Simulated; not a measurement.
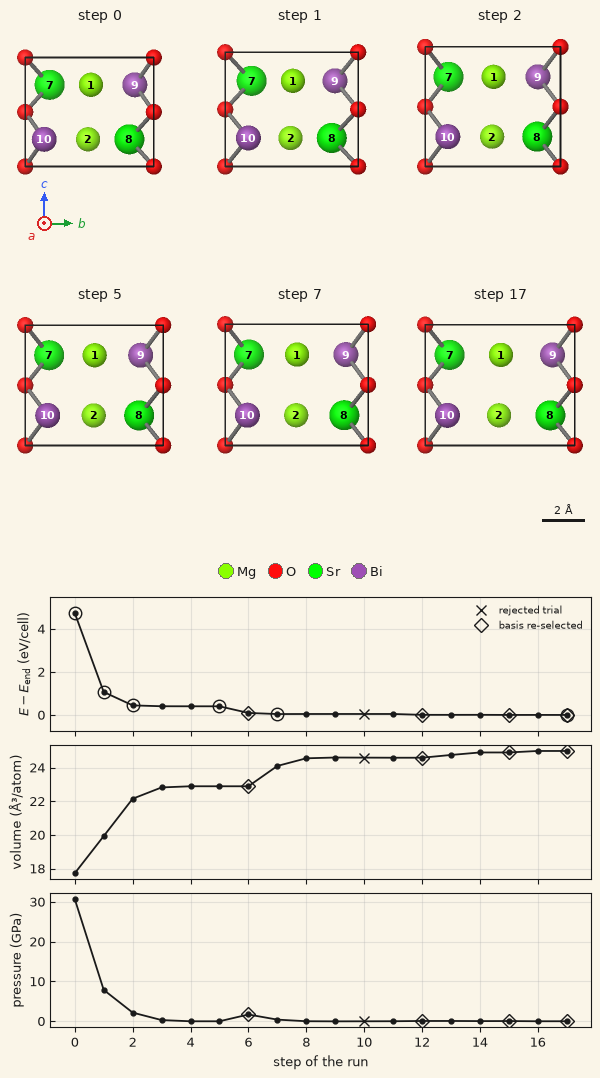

Frames of a relaxation of a crystal of SrMgBiO₂ (a generated structure, set up in Cmcm), marked on the history of the run. The picture is a ball-and-stick view of the cell of the calculation, seen along the a axis.

The start is a swapped structure.

Computed with DFT, PAW plane waves, PBE.

Input
```yaml
crystal:
  lattice:
    - [5.399728, 0.0, 0.0]
    - [2.699864, -6.222611, 0.0]
    - [0.0, 0.0, -5.274672]
  atoms:
    - { symbol: Mg, position: [0.7445, 0.511, 0.75] }
    - { symbol: Mg, position: [0.2555, 0.489, 0.25] }
    - { symbol: O, position: [0.247, 0.0, 0.0] }
    - { symbol: O, position: [0.753, 0.0, 0.5] }
    - { symbol: O, position: [0.753, 0.0, 0.0] }
    - { symbol: O, position: [0.247, 0.0, 0.5] }
    - { symbol: Sr, position: [0.405, 0.19, 0.75] }
    - { symbol: Sr, position: [0.595, 0.81, 0.25] }
    - { symbol: Bi, position: [0.0739, 0.8522, 0.75] }
    - { symbol: Bi, position: [0.9261, 0.1478, 0.25] }
  symmetry: { tolerance: 0.0003 }
kpoints:
  mp_grid: { grid: [5, 5, 4], shift: [0, 0, 0] }
magnetization:
  spin_polarized: false
scf:
  occupations: { method: fermi_dirac }
  lower_state_search: "off"
hamiltonian:
  pseudopotentials: { kind: paw }
  xc: pbe
basis:
  ecutwfc: 420
  fft_grid_basis: typed
relax:
  max_steps: 80
  cell: { p_target: 0.0 }
  f_tol: 0.03
output:
  forces: true
  stress: true
  eigenvalues: true
  bader: true
  populations: true
  elf: true
  write_potential: true
  volumetric_format: npy
  dos:
    e_range: [-12, 8]
    de: 0.05
    projected: { site_lists: { Bi: [Bi], Mg: [Mg], O: [O], Sr: [Sr] } }
  write_density: true
checkpoint:
  read: saved_state
```

Launched with:
```bash
dft run input.yaml --threads 2 --pin off --max-ram 3584MiB --backend cpu --events-out ev --progress --plain --runs-dir out
```

### Describe the path.

The largest moves relative to the cell, 0.20 Å, are those of Sr7 and Sr8. Sr7 goes along [1 −2 0]. Largest moves by element: Sr 0.20 Å, O 0.08 Å, Mg 0.03 Å, Bi 0.01 Å. The drawn cell changes as follows: a 5.400 → 5.905 Å (+9.4 %), b 6.783 → 7.816 Å (+15.2 %), c 5.275 → 5.848 Å (+10.9 %), γ 66.5° → 67.8°; the volume changes by +41.0 %. Among the contacts that change: Mg1–Sr8 3.228 → 3.778 Å, Mg1–Sr7 3.358 → 3.859 Å, Sr7–Bi9 3.422 → 3.715 Å, O3–Sr7 2.237 → 2.453 Å. Among the angles between lasting bonds that change: O3–Sr8–O4 116.2° → 122.5°, Bi9–O6–Bi10 100.6° → 105.7°, O3–Bi9–O5 79.4° → 74.3°. The space group stays Cmcm (No. 63). The energy falls by 4.734 eV per cell of the calculation in 12 accepted moves (17 points after the start). The largest force component goes from 6 to 0.01 eV/Å. The pressure goes from 30.70 to −0.01 GPa. The line search rejected the trial step at point 10 of the run, counted from 0. At 4 points the geometry stayed and the basis and grid were re-selected for the new cell (energy shift of 0.308 eV per cell of the calculation at most each time). Cost: 5.1 min on 2 threads of Arm Neoverse V1, on a shared host, peak memory 0.7 GiB. Energy changes below include the shifts from bases selected anew. From step 0 to 1: Bi atoms move most (0.17 Å), volume +12.4 %, energy −3.668 eV per cell of the calculation. From step 1 to 2: Sr atoms move most (0.18 Å), volume +11.1 %, energy −0.622 eV per cell of the calculation. From step 2 to 5: Bi atoms move most (0.03 Å), volume +3.3 %, energy −43.1 meV per cell of the calculation. From step 5 to 7: Sr and Bi atoms move most (0.05 Å), volume +5.3 %, energy −0.360 eV per cell of the calculation. From step 7 to 17: Bi atoms move most (0.05 Å), volume +3.7 %, energy −41.4 meV per cell of the calculation.
